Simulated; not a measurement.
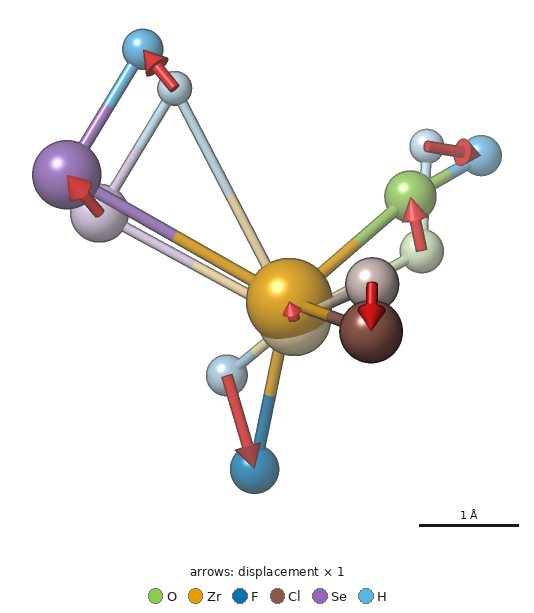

A relaxation of ZrH$_{2}$SeOClF (coarse preliminary run). The starting structure is drawn faded, the final one solid; red arrows show the displacements, at their true length. The two geometries are superimposed by the best rigid fit.

The picture is a ball-and-stick view, seen from a free direction.

The start comes from a force field.

The calculation used RKS PBE-D4/def2-SVP. (force threshold 0.03 eV/Å; at most 200 steps)

Question: Which element moves most?

Answer: Fluorine: up to 0.99 Å, against 0.69 Å for hydrogen.

Question: What happened in the run?

Answer: The atom that moves furthest after the best rigid fit is the F atom (0.99 Å). Largest moves by element: F 0.99 Å, H 0.69 Å, Se 0.59 Å, O 0.57 Å, Cl 0.54 Å, Zr 0.21 Å. Some distances before and after: F–Se 2.156 → 3.642 Å, F–Zr 1.108 → 1.907 Å, Se–Zr 2.251 → 2.593 Å, H–Zr 2.644 → 2.952 Å. Among the angles between lasting bonds that change: Zr–O–H 118.8° → 170.7°, F–Zr–Cl 148.6° → 109.3°, F–Zr–Se 70.7° → 107.1°. Among other motions, torsion angles change about Se–Zr by about 20°. After 20 accepted moves (21 points after the start) the energy has fallen by 4069.4 kJ/mol. The largest force component goes from 160 to 0.03 eV/Å. The line search rejected the trial step at point 12 of the run, counted from 0.

Cost: the run behind this (7 atoms in its input) needed 44 s of wall time on 4 threads of Arm Neoverse V2. Command: `dft run in.yaml --threads 4 --pin off --events-out ev --progress --plain --max-ram 10444MiB`. The host was shared, and the program was a development build.
